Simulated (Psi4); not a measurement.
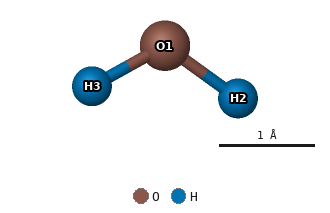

**Figure 1.** The structure as given in the input (ball-and-stick view, seen at a tilt; atoms are numbered from 1 in the order of the input). Bond lengths as drawn: H–O 1.00 Å.

## Field calculation, with input and output: H2O (charge +1)

H2O, charge +1, multiplicity 2, computed with LCCD/cc-pVDZ-DK, UHF, in an applied electric field (Psi4 1.11).

The geometry comes from this level: GFN2-xTB.

What the program printed:
```
Psi4 1.11 release

   => Loading Basis Set <=

    Name: CC-PVDZ-DK
    Role: ORBITAL
    Keyword: BASIS

         ---------------------------------------------------------
                                   SCF
                              UHF Reference
                        1 Threads,   1525 MiB Core
         ---------------------------------------------------------

  ==> Geometry <==

    Molecular point group: c1
    Full point group: C1

    Geometry (in Angstrom), charge = 1, multiplicity = 2:

       Center              X                  Y                   Z               Mass
    ------------   -----------------  -----------------  -----------------  -----------------
         O           -0.257730000000     0.170410000000    -0.119700000000    15.994914619570
         H            0.490020000000     0.658280000000     0.340630000000     1.007825032230
         H           -0.232290000000    -0.828700000000    -0.220940000000     1.007825032230

  Running in c1 symmetry.

  Rotational constants: A =     10.97482  B =      9.30617  C =      5.03593 [cm^-1]
  Rotational constants: A = 329016.96738  B = 278991.95523  C = 150973.25651 [MHz]
  Nuclear repulsion =    8.714687108256923

  Charge       = 1
  Multiplicity = 2
  Electrons    = 9
  Nalpha       = 5
  Nbeta        = 4

  ==> Algorithm <==

  SCF Algorithm Type is DF.
  DIIS enabled.
  MOM disabled.
  Fractional occupation disabled.
  Guess Type is SAD.
  Energy threshold   = 1.00e-08
  Density threshold  = 1.00e-08
  Integral threshold = 1.00e-12

  ==> Primary Basis <==

  Basis Set: CC-PVDZ-DK
    Blend: CC-PVDZ-DK
    Number of shells: 12
    Number of basis functions: 24
    Number of Cartesian functions: 25
    Spherical Harmonics?: true
    Max angular momentum: 2

   => Loading Basis Set <=

    Name: (CC-PVDZ-DK AUX)
    Role: JKFIT
    Keyword: DF_BASIS_SCF

  ==> Integral Setup <==

  DFHelper Memory: AOs need 0.001 GiB; user supplied 1.118 GiB.
  SCF_SUBTYPE=INCORE selected. In-core MEM_DF algorithm will be used.
  Using in-core AOs.

  ==> MemDFJK: Density-Fitted J/K Matrices <==

    J tasked:                   Yes
    K tasked:                   Yes
    wK tasked:                   No
    Memory [MiB]:              1144
    Algorithm:                 Core
    Schwarz Cutoff:           1E-12
    Mask sparsity (%):       0.0000
    Fitting Condition:        1E-10

   => Auxiliary Basis Set <=

  Basis Set: (CC-PVDZ-DK AUX)
    Blend: DEF2-UNIVERSAL-JKFIT
    Number of shells: 37
    Number of basis functions: 113
    Number of Cartesian functions: 133
    Spherical Harmonics?: true
    Max angular momentum: 4

  Perturbing V by 0.005000 mu(x).
  Minimum eigenvalue in the overlap matrix is 4.1685551590E-02.
  Reciprocal condition number of the overlap matrix is 1.1927297431E-02.
    Using symmetric orthogonalization.

  ==> Pre-Iterations <==

  SCF Guess: Superposition of Atomic Densities via on-the-fly atomic UHF (no occupation information).

   -------------------------
    Irrep   Nso     Nmo
   -------------------------
     A         24      24
   -------------------------
    Total      24      24
   -------------------------

  ==> Iterations <==

                           Total Energy        Delta E     RMS |[F,P]|

   @DF-UHF iter SAD:   -75.42621742995820   -7.54262e+01   0.00000e+00
   @DF-UHF iter   1:   -75.58950017164027   -1.63283e-01   1.08765e-02 ADIIS/DIIS
   @DF-UHF iter   2:   -75.62239510388598   -3.28949e-02   3.16648e-03 ADIIS/DIIS
   @DF-UHF iter   3:   -75.62499503785705   -2.59993e-03   1.16053e-03 ADIIS/DIIS
   @DF-UHF iter   4:   -75.62544683634394   -4.51798e-04   3.79465e-04 ADIIS/DIIS
   @DF-UHF iter   5:   -75.62554240459284   -9.55682e-05   1.72364e-04 ADIIS/DIIS
   @DF-UHF iter   6:   -75.62557035214222   -2.79475e-05   5.55294e-05 DIIS
   @DF-UHF iter   7:   -75.62557366824457   -3.31610e-06   9.66002e-06 DIIS
   @DF-UHF iter   8:   -75.62557375025138   -8.20068e-08   1.89337e-06 DIIS
   @DF-UHF iter   9:   -75.62557375318337   -2.93200e-09   7.17547e-07 DIIS
   @DF-UHF iter  10:   -75.62557375405534   -8.71964e-10   5.43277e-07 DIIS
   @DF-UHF iter  11:   -75.62557375504863   -9.93296e-10   4.30859e-07 DIIS
   @DF-UHF iter  12:   -75.62557375656607   -1.51744e-09   1.44248e-07 DIIS
   @DF-UHF iter  13:   -75.62557375669726   -1.31195e-10   3.85235e-08 DIIS
   @DF-UHF iter  14:   -75.62557375670006   -2.79954e-12   1.01598e-08 DIIS
   @DF-UHF iter  15:   -75.62557375670015   -8.52651e-14   3.60855e-09 DIIS
  Energy and wave function converged.

  ==> Post-Iterations <==

   @Spin Contamination Metric:   7.045303072E-03
   @S^2 Expected:                7.500000000E-01
   @S^2 Observed:                7.570453031E-01
   @S   Expected:                5.000000000E-01
   @S   Observed:                5.000000000E-01

    Orbital Energies [Eh]
    ---------------------

    Alpha Occupied:

       1A    -21.114916     2A     -1.871890     3A     -1.205409
       4A     -1.109437     5A     -1.049718

    Alpha Virtual:

       6A     -0.153852     7A     -0.067323     8A      0.353502
       9A      0.427622    10A      0.683907    11A      0.719810
      12A      0.822926    13A      1.001770    14A      1.143625
      15A      1.316733    16A      1.419048    17A      1.444931
      18A      1.894803    19A      1.962771    20A      2.608080
      21A      2.779162    22A      2.795084    23A      3.481181
      24A      3.500420

    Beta Occupied:

       1A    -21.069389     2A     -1.710735     3A     -1.169001
       4A     -0.997961

    Beta Virtual:

       5A     -0.296024     6A     -0.138458     7A     -0.058310
       8A      0.364379     9A      0.427644    10A      0.741449
      11A      0.837764    12A      0.882901    13A      1.029982
      14A      1.159342    15A      1.337765    16A      1.417696
      17A      1.485614    18A      1.947515    19A      1.973363
      20A      2.718846    21A      2.843652    22A      2.900075
      23A      3.519291    24A      3.536876

    Final Occupation by Irrep:
              A
    DOCC [     4 ]
    SOCC [     1 ]
    NA   [     5 ]
    NB   [     4 ]

  @DF-UHF Final Energy:   -75.62557375670015

   => Energetics <=

    Nuclear Repulsion Energy =              8.7146871082569231
    One-Electron Energy =                -117.3820663335864651
    Two-Electron Energy =                  33.0418054686293914
    Total Energy =                        -75.6255737567001489

  UHF NO Occupations:
  HONO-2 :    3  A 1.9990351
  HONO-1 :    4  A 1.9978030
  HONO-0 :    5  A 1.0000000
  LUNO+0 :    6  A 0.0021970
  LUNO+1 :    7  A 0.0009649
  LUNO+2 :    8  A 0.0003634
  LUNO+3 :    9  A 0.0000003

Computation Completed

Properties will be evaluated at   0.000000,   0.000000,   0.000000 [a0]

Properties computed using the SCF density matrix

 Multipole Moments:

 ------------------------------------------------------------------------------------
     Multipole            Electronic (a.u.)      Nuclear  (a.u.)        Total (a.u.)
 ------------------------------------------------------------------------------------

 L = 1.  Multiply by 2.5417464519 to convert [e a0] to [Debye]
 Dipole X            :          3.6772671           -3.4092738            0.2679933
 Dipole Y            :         -2.4471902            2.2541787           -0.1930115
 Dipole Z            :          1.7136667           -1.5834204            0.1302463
 Magnitude           :                                                    0.3550183

 ------------------------------------------------------------------------------------

	total time  =          1 seconds =       0.02 minutes
 MINTS: Wrapper to libmints.

   Calculation information:
      Number of threads:                 1
      Number of atoms:                   3
      Number of AO shells:              12
      Number of SO shells:              12
      Number of primitives:             32
      Number of atomic orbitals:        25
      Number of basis functions:        24

      Number of irreps:                  1
      Integral cutoff                 1.00e-12
      Number of functions per irrep: [  24 ]

 OEINTS: Overlap, kinetic, potential, dipole, and quadrupole integrals
         stored in file 35.

      Computing two-electron integrals...done
      Computed 40187 non-zero two-electron integrals.
        Stored in file 33.

  Module OCC Options:
  ----------------------------------------------------------------------------
  ACTIVE                        => (empty)
  BASIS_RELATIVISTIC            => (empty)
  BENCH                         => (empty)
  CACHELEVEL                    => (empty)
  CCL_ENERGY                    => (empty)
  CC_MAXITER                    => (empty)
  CC_TYPE                       => CONV            !
  CEPA_OS_SCALE                 => (empty)
  CEPA_SOS_SCALE                => (empty)
  CEPA_SS_SCALE                 => (empty)
  CEPA_TYPE                     => (empty)
  CI_TYPE                       => (empty)
  CUBEPROP_BASIS_FUNCTIONS      => (empty)
  CUBEPROP_FILEPATH             => (empty)
  CUBEPROP_ISOCONTOUR_THRESHOLD => (empty)
  CUBEPROP_ORBITALS             => (empty)
  CUBEPROP_TASKS                => (empty)
  CUBIC_BASIS_TOLERANCE         => (empty)
  CUBIC_BLOCK_MAX_POINTS        => (empty)
  CUBIC_GRID_OVERAGE            => (empty)
  CUBIC_GRID_SPACING            => (empty)
  CUTOFF                        => (empty)
  DDX                           => (empty)
  DEBUG                         => (empty)
  DERTYPE                       => (empty)
  DF_BASIS_CC                   => (empty)
  DIE_IF_NOT_CONVERGED          => (empty)
  DIIS_MAX_VECS                 => (empty)
  DIIS_MIN_VECS                 => (empty)
  DKH_ORDER                     => (empty)
  DOCC                          => (empty)
  DO_DIIS                       => (empty)
  DO_LEVEL_SHIFT                => (empty)
  DO_SCS                        => (empty)
  DO_SOS                        => (empty)
  E3_SCALE                      => (empty)
  EA_POLES                      => (empty)
  EKT_EA                        => (empty)
  EKT_IP                        => (empty)
  EP_EA_POLES                   => (empty)
  EP_IP_POLES                   => (empty)
  EP_MAXITER                    => (empty)
  EXTERNAL_POTENTIAL_SYMMETRY   => (empty)
  E_CONVERGENCE                 => 1e-06           !
  FREEZE_CORE                   => TRUE            !
  FREEZE_CORE_POLICY            => (empty)
  FROZEN_DOCC                   => (empty)
  FROZEN_UOCC                   => (empty)
  INTEGRAL_PACKAGE              => (empty)
  IP_POLES                      => (empty)
  LEVEL_SHIFT                   => (empty)
  LITERAL_CFOUR                 => (empty)
  LS_THC_BASIS_TOLERANCE        => (empty)
  LS_THC_DF                     => (empty)
  LS_THC_PRUNING_SCHEME         => (empty)
  LS_THC_RADIAL_POINTS          => (empty)
  LS_THC_SPHERICAL_POINTS       => (empty)
  LS_THC_S_EPSILON              => (empty)
  LS_THC_WEIGHTS_TOLERANCE      => (empty)
  MAT_NUM_COLUMN_PRINT          => (empty)
  MAX_MOGRAD_CONVERGENCE        => (empty)
  MAX_RADIAL_MOMENT             => (empty)
  MBIS_D_CONVERGENCE            => (empty)
  MBIS_MAXITER                  => (empty)
  MBIS_PRUNING_SCHEME           => (empty)
  MBIS_RADIAL_POINTS            => (empty)
  MBIS_SPHERICAL_POINTS         => (empty)
  MOGRAD_DAMPING                => (empty)
  MOLDEN_WITH_VIRTUAL           => (empty)
  MO_MAXITER                    => (empty)
  MO_READ                       => (empty)
  MO_STEP_MAX                   => (empty)
  MO_WRITE                      => (empty)
  MP2_OS_SCALE                  => (empty)
  MP2_SOS_SCALE                 => (empty)
  MP2_SOS_SCALE2                => (empty)
  MP2_SS_SCALE                  => (empty)
  MP2_TYPE                      => (empty)
  MP_TYPE                       => (empty)
  NAT_ORBS                      => (empty)
  NUM_FROZEN_DOCC               => (empty)
  NUM_FROZEN_UOCC               => (empty)
  NUM_GPUS                      => (empty)
  OCC_ORBS_PRINT                => (empty)
  OEPROP                        => (empty)
  OPT_METHOD                    => (empty)
  ORBITAL_OPTIMIZER_PACKAGE     => (empty)
  ORB_OPT                       => FALSE           !
  ORB_RESP_SOLVER               => (empty)
  ORTH_TYPE                     => (empty)
  OS_SCALE                      => (empty)
  PARENT_SYMMETRY               => (empty)
  PCG_BETA_TYPE                 => (empty)
  PCG_CONVERGENCE               => (empty)
  PCG_MAXITER                   => (empty)
  PCM                           => (empty)
  PE                            => (empty)
  PRINT                         => (empty)
  PRINT_NOONS                   => (empty)
  PROPERTIES                    => (empty)
  PROPERTIES_ORIGIN             => (empty)
  PUREAM                        => (empty)
  QC_MODULE                     => (empty)
  RAS1                          => (empty)
  RAS2                          => (empty)
  RAS3                          => (empty)
  RAS4                          => (empty)
  RELATIVISTIC                  => (empty)
  RELAXED                       => (empty)
  REMP_A                        => (empty)
  RESTRICTED_DOCC               => (empty)
  RESTRICTED_UOCC               => (empty)
  RMS_MOGRAD_CONVERGENCE        => (empty)
  R_CONVERGENCE                 => (empty)
  SCF_TYPE                      => DF              !
  SCREENING                     => (empty)
  SCS_TYPE                      => (empty)
  SOCC                          => (empty)
  SOS_TYPE                      => (empty)
  SPIN_SCALE_TYPE               => NONE            !
  SS_SCALE                      => (empty)
  SYMMETRIZE                    => (empty)
  TPDM_ABCD_TYPE                => (empty)
  WFN                           => (empty)
  WFN_TYPE                      => OCEPA           !
  WRITER_FILE_LABEL             => (empty)
  ZORA_BASIS_TOLERANCE          => (empty)
  ZORA_NR_DEBUG                 => (empty)
  ZORA_PRUNING_SCHEME           => (empty)
  ZORA_RADIAL_POINTS            => (empty)
  ZORA_SPHERICAL_POINTS         => (empty)

 ==============================================================================
 ==============================================================================
 ==============================================================================

                             LCCD [CEPA(0)]

 ==============================================================================
 ==============================================================================
 ==============================================================================

	MO spaces per irreps...

	IRREP   FC   AOCC  BOCC  AVIR    BVIR  FV
	==========================================
	   A     1     4     3    19     20     0
	==========================================

	Computing MP2 energy using SCF MOs (Canonical MP2)...
	==============================================================================
	Nuclear Repulsion Energy (a.u.)    :     8.71468710825692
	SCF Energy (a.u.)                  :   -75.62557375670015
	REF Energy (a.u.)                  :   -75.62557375670015
	Alpha-Alpha Contribution (a.u.)    :    -0.02426526469459
	Alpha-Beta Contribution (a.u.)     :    -0.11710978049506
	Beta-Beta Contribution (a.u.)      :    -0.01123167050998
	Scaled_SS Correlation Energy (a.u.):    -0.01183231173486
	Scaled_OS Correlation Energy (a.u.):    -0.14053173659407
	SCS-MP2 Total Energy (a.u.)        :   -75.77793780502908
	SOS-MP2 Total Energy (a.u.)        :   -75.77781647134373
	SCSN-MP2 Total Energy (a.u.)       :   -75.68804836266020
	SCS-MP2-VDW Total Energy (a.u.)    :   -75.79322274333610
	SOS-PI-MP2 Total Energy (a.u.)     :   -75.78952744939323
	MP2 Correlation Energy (a.u.)      :    -0.15260671569963
	MP2 Total Energy (a.u.)            :   -75.77818047239978
	==============================================================================

 ==============================================================================
 ================ Performing LCCD iterations... ===============================
 ==============================================================================

  Iter    E_corr           E_total            DE           T2 RMS
  ----   -------------    ---------------    ----------   ----------
   1     -0.1664207271    -75.7919944838     -1.38e-02     6.11e-06
   2     -0.1696186069    -75.7951923636     -3.20e-03     2.43e-06
   3     -0.1711129687    -75.7966867254     -1.49e-03     8.76e-07
   4     -0.1713963734    -75.7969701301     -2.83e-04     4.13e-07
   5     -0.1714750849    -75.7970488416     -7.87e-05     1.47e-07
   6     -0.1714947916    -75.7970685483     -1.97e-05     5.13e-08
   7     -0.1714994536    -75.7970732103     -4.66e-06     2.05e-08
   8     -0.1714998060    -75.7970735627     -3.52e-07     8.83e-09

 ==============================================================================
 ======================== LCCD ITERATIONS ARE CONVERGED =======================
 ==============================================================================

	==============================================================================
	================ LCCD [CEPA(0)] FINAL RESULTS ================================
	==============================================================================
	Nuclear Repulsion Energy (a.u.)    :     8.71468710825692
	SCF Energy (a.u.)                  :   -75.62557375670015
	REF Energy (a.u.)                  :   -75.62557375670015
	Alpha-Alpha Contribution (a.u.)    :    -0.02349531802726
	Alpha-Beta Contribution (a.u.)     :    -0.13754464966899
	Beta-Beta Contribution (a.u.)      :    -0.01045983828861
	LCCD Correlation Energy (a.u.)     :    -0.17149980598487
	LCCD Total Energy (a.u.)           :   -75.79707356268501
	==============================================================================

	total time  =          0 seconds =       0.00 minutes

    Psi4 run time: 0:00:01.02
```

This output came from the following input.

Input file (h2o.in):
```
memory 1600 MB

molecule system {
  1 2
  O     -0.257730     0.170410    -0.119700
  H      0.490020     0.658280     0.340630
  H     -0.232290    -0.828700    -0.220940
  units angstrom
  symmetry c1
  no_reorient
  no_com
}

set reference uhf
set scf_type df
set freeze_core true
set cc_type conv
set perturb_h true
set perturb_with dipole
set perturb_dipole [0.005, 0.0, 0.0]

e = energy("lccd/cc-pVDZ-DK")
```

Launched with:
```bash
psi4 -n 1 h2o.in h2o.out
```

Summary:

```csv
quantity,value
outcome,converged
total energy,−75.797074 hartree
SCF energy,−75.625574 hartree
MP2 energy,−75.778180 hartree
correlation energy,−0.171500 hartree
basis functions,24
⟨S²⟩,0.757
hardware,"1 thread of Intel Xeon @ 2.50GHz (Skylake/Cascade Lake), 16 GiB of memory available, shared host"
wall time,2.3 s
peak memory,0.2 GiB
```
